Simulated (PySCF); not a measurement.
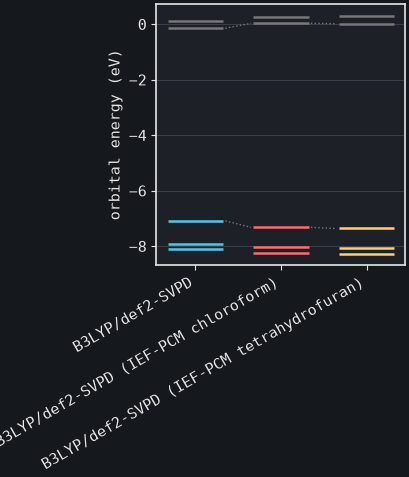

Frontier orbital energies of C₂H₁₁AlO₂Si, SMILES C[O+](C)[AlH2-][O][SiH3], singlet at one geometry, PySCF, at a PBE0-D3(BJ)/def2-SVP geometry (no frequency check). Empty levels are grey, levels within 0.1 eV stand side by side; all columns show the same few orbitals around the gap. Dotted lines join the HOMOs and the LUMOs.

Q: Compare the HOMO-LUMO separations.

A: The separation grows from 6.94 eV (B3LYP/def2-SVPD) to 7.38 eV (B3LYP/def2-SVPD (IEF-PCM tetrahydrofuran)).

| level | HOMO (eV) | LUMO (eV) | separation (eV) |
| --- | --- | --- | --- |
| B3LYP/def2-SVPD | −7.09 | −0.15 | 6.94 |
| B3LYP/def2-SVPD (IEF-PCM chloroform) | −7.33 | 0.03 | 7.36 |
| B3LYP/def2-SVPD (IEF-PCM tetrahydrofuran) | −7.37 | 0.01 | 7.38 |

Limits of at least one run: empty levels above zero depend strongly on the basis; one conformer of a flexible molecule.

Time and hardware: 3 timed runs behind this (TDDFT B3LYP/def2-SVPD; inputs of 17 atoms) took 24 to 27 s of wall time each, on one thread of Intel Xeon 6975P-C. The hosts were shared with other jobs, which can slow a run.
